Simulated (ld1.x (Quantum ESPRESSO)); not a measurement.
# Pseudopotential generation for Eu: TM, PBE

Task: generate the file, and judge it by its errors in other configurations, its logarithmic derivatives, its ghosts and its cutoff.

The numbers are computed with ld1.x (Quantum ESPRESSO) 7.5 (PBE, scalar-relativistic, spin-unpolarised reference atom).

## 1. Starting point

Typed settings, in words:

| Quantity | Value |
| --- | --- |
| element | europium (Eu, Z = 63) |
| type | norm-conserving Troullier–Martins (Kleinman–Bylander form) |
| frozen core | [Xe] |
| valence charge | 9 |
| reference configuration | 4f7 5d0 6s1 6p0 (charge +1) |
| partial waves | 6s (bound): rc 3.55 bohr; 6p (bound, empty): rc 3.20 bohr; 5d (bound, empty): rc 3.40 bohr; 4f (bound): rc 1.05 bohr |
| local potential | all-electron potential smoothed inside 2.85 bohr (lloc = -2) |
| core correction | Bessel-smoothed model core inside 0.85 bohr |

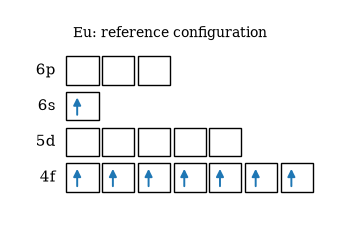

The outer shells as boxes. The arrows follow Hund's rule for the drawing; the calculation itself is spin-unpolarised.

An earlier all-electron run gives the scale for the radii.

All-electron outer shells of the reference configuration (PBE, scalar-relativistic, ld1.x):

| shell | level (eV) | outermost node (bohr) | outermost maximum (bohr) |
| --- | --- | --- | --- |
| 5s | -50.91 | 0.67 | 1.23 |
| 5p | -30.01 | 0.72 | 1.41 |
| 4f | -8.90 | – | 0.60 |
| 6s | -8.53 | 1.66 | 3.38 |
| 5d | -7.13 | 0.82 | 2.08 |
| 6p | -5.34 | 1.99 | 4.35 |

## 2. Generation

Eu.in reads:

```
 &input
   title='Eu', zed=63., rel=1, dft='PBE', iswitch=3,
   config='[Xe] 4f7 5d0 6s1 6p0',
   nld=4, rlderiv=3.85, eminld=-3.0, emaxld=5.0, deld=0.02
 /
 &inputp
   pseudotype=2, tm=.true., lloc=-2, rcloc=2.85,
   nlcc=.true., new_core_ps=.true., rcore=0.85,
   file_pseudopw='Eu.UPF', file_wfcaegen='ae.wfc', file_wfcncgen='nc.wfc', file_beta='beta', file_chi='chi'
 /
4
6S  1  0   1.00   0.00  3.55  3.55  0.0
6P  2  1   0.00   0.00  3.20  3.20  0.0
5D  3  2   0.00   0.00  3.40  3.40  0.0
4F  4  3   7.00   0.00  1.05  1.05  0.0
 &test
   configts(1)='4f7 5d0 6s1 6p0'
 /
```

Started as:

```bash
$ ld1.x < Eu.in > Eu.out
```

Output in Eu.out (without the banner and most projector matrices):

```text
     Program LD1 v.7.5
     --------------------------- All-electron run ----------------------------

     Eu
     scalar relativistic calculation

     atomic number is 63.00
     dft =PBE   lsd =0 sic =0 latt =0  beta=0.20 tr2=1.0E-14
     Exchange-correlation= PBE
                           (   1   4   3   4   0   0   0)
     mesh =1261 r(mesh) = 100.16965 a.u. xmin = -7.00 dx = 0.01250
     1 Ry =  13.60569312 eV, c = 137.03599908

     n l     nl                  e(Ry)          e(Ha)          e(eV)
     1 0     1S 1( 2.00)     -3555.6934     -1777.8467    -48377.6732
     2 0     2S 1( 2.00)      -584.2660      -292.1330     -7949.3441
     2 1     2P 1( 6.00)      -520.5740      -260.2870     -7082.7695
     3 0     3S 1( 2.00)      -128.9220       -64.4610     -1754.0727
     3 1     3P 1( 6.00)      -109.1039       -54.5519     -1484.4342
     4 0     4S 1( 2.00)       -25.9568       -12.9784      -353.1596
     4 1     4P 1( 6.00)       -19.4394        -9.7197      -264.4862
     3 2     3D 1(10.00)       -82.6242       -41.3121     -1124.1597
     5 0     5S 1( 2.00)        -3.7420        -1.8710       -50.9127
     5 1     5P 1( 6.00)        -2.2054        -1.1027       -30.0056
     4 2     4D 1(10.00)       -10.3633        -5.1816      -140.9997
     4 3     4F 1( 7.00)        -0.6542        -0.3271        -8.9007
     5 2     5D 1( 0.00)        -0.5238        -0.2619        -7.1273
     6 0     6S 1( 1.00)        -0.6267        -0.3133        -8.5266
     6 1     6P 1( 0.00)        -0.3924        -0.1962        -5.3393

     final scf error:  6.6E-15 reached in  32 iterations

     Etot =  -21687.692061 Ry,  -10843.846031 Ha, -295076.082730 eV

     Ekin =   23236.700710 Ry,   11618.350355 Ha,  316151.419050 eV
     Encl =  -52836.645580 Ry,  -26418.322790 Ha, -718879.185413 eV
     Eh   =    8395.978419 Ry,    4197.989210 Ha,  114233.105839 eV
     Exc  =    -483.725610 Ry,    -241.862805 Ha,   -6581.422206 eV

     normalization and overlap integrals

     s(1S/1S) =  1.000000  <r> =   0.0223  <r2> =    0.0007  r(max) =   0.0142
     s(2S/2S) =  1.000000  <r> =   0.0951  <r2> =    0.0107  r(max) =   0.0806
     s(2P/2P) =  1.000000  <r> =   0.0839  <r2> =    0.0086  r(max) =   0.0652
     s(3S/3S) =  1.000000  <r> =   0.2495  <r2> =    0.0711  r(max) =   0.2275
     s(3P/3P) =  1.000000  <r> =   0.2480  <r2> =    0.0713  r(max) =   0.2247
     s(4S/4S) =  1.000000  <r> =   0.5660  <r2> =    0.3616  r(max) =   0.5256
     s(4P/4P) =  1.000000  <r> =   0.5994  <r2> =    0.4087  r(max) =   0.5526
     s(3D/3D) =  1.000000  <r> =   0.2259  <r2> =    0.0600  r(max) =   0.1839
     s(5S/5S) =  1.000000  <r> =   1.3805  <r2> =    2.1454  r(max) =   1.2298
     s(5P/5P) =  1.000000  <r> =   1.6258  <r2> =    3.0065  r(max) =   1.4111
     s(4D/4D) =  1.000000  <r> =   0.6542  <r2> =    0.4968  r(max) =   0.5737
     s(4F/4F) =  1.000000  <r> =   0.9673  <r2> =    1.2921  r(max) =   0.5956
     s(5D/5D) =  1.000000  <r> =   2.8172  <r2> =    9.5393  r(max) =   2.0790
     s(6S/6S) =  1.000000  <r> =   3.8593  <r2> =   16.7496  r(max) =   3.3850
     s(6P/6P) =  1.000000  <r> =   4.9524  <r2> =   27.5811  r(max) =   4.3465

     ------------------------ End of All-electron run ------------------------

     --------------------- Generating NC pseudopotential ---------------------

      Generating local potential from pseudized AE potential:
      Matching radius rcloc =   2.8500
      Enforcing V''(0)=0 (lloc=-2)

      Local pseudo, rcloc= 2.877 Estimated cut-off energy=     3.84 Ry

      Computing core charge for nlcc:

       r > 0.86 : true rho core
      Core charge pseudized with two Bessel functions
      Integrated core pseudo-charge :  32.55

      Wfc   6S  rcut= 3.514  Using Troullier-Martins method

      Wfc   6P  rcut= 3.180  Using Troullier-Martins method

      Wfc   5D  rcut= 3.428  Using Troullier-Martins method

      Wfc   4F  rcut= 1.059  Using Troullier-Martins method

     ------------------- End of pseudopotential generation -------------------

     [... the all-electron block is printed once more ...]


     Computing logarithmic derivative in   3.85988
     Computing logarithmic derivative in   3.85988
     Computing the partial wave expansion
     R is outside the sphere for l=    0 j= 0.00
     R is outside the sphere for l=    1 j= 0.00
     R is outside the sphere for l=    2 j= 0.00
     R is outside the sphere for l=    3 j= 0.00

     ---------------------- Testing the pseudopotential ----------------------

     Eu
     scalar relativistic calculation

     atomic number is 63.00   valence charge is  9.00
     dft =PBE   lsd =0 sic =0 latt =0  beta=0.20 tr2=1.0E-14
     mesh =1261 r(mesh) = 100.16965 xmin = -7.00 dx = 0.01250

     n l     nl             e AE (Ry)        e PS (Ry)    De AE-PS (Ry)
     4 3     4F   1( 7.00)       -0.65419       -0.65412       -0.00007
     3 2     5D   1( 0.00)       -0.52385       -0.52385        0.00000
     1 0     6S   1( 1.00)       -0.62670       -0.62670        0.00000
     2 1     6P   1( 0.00)       -0.39243       -0.39243       -0.00000

     eps = 5.9E-15  iter =  6

     Etot =  -21687.692061 Ry,  -10843.846031 Ha, -295076.082730 eV
     Etotps =  -151.589580 Ry,     -75.794790 Ha,   -2062.481300 eV

     Ekin =     205.619186 Ry,     102.809593 Ha,    2797.591539 eV
     Encl =    -100.762217 Ry,     -50.381109 Ha,   -1370.939808 eV
     Ehrt =      51.571350 Ry,      25.785675 Ha,     701.663963 eV
     Ecxc =    -117.523574 Ry,     -58.761787 Ha,   -1598.989687 eV
     (Ecc =     -95.610080 Ry,     -47.805040 Ha,   -1300.841412 eV)
     Epseu=    -190.494323 Ry,     -95.247162 Ha,   -2591.807306 eV

     ---------------------- End of pseudopotential test ----------------------
```

Run time: 4.6 s. Hardware: 1 thread of Intel Xeon Platinum 8223CL at 3.00GHz, shared host. This counts the later configuration tests of the new file too.

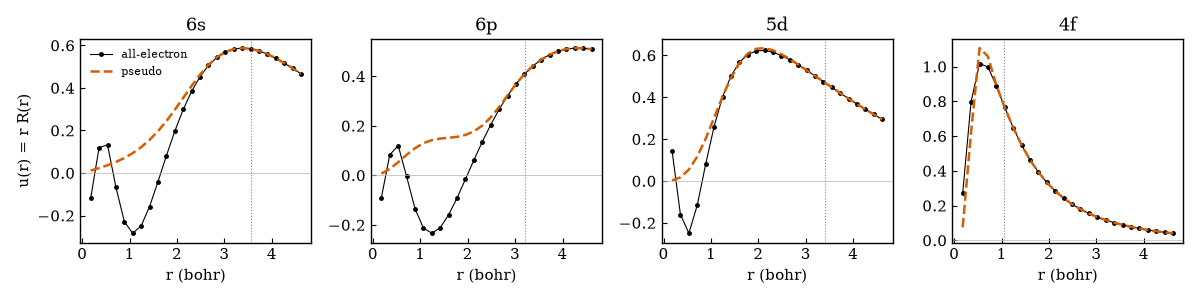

All-electron and pseudo partial waves (6s, 6p, 5d, 4f), with the matching radii dotted. The curves join 26 sampled radii, too few to resolve the innermost nodes.

(Part 1 of 2 ends here.)
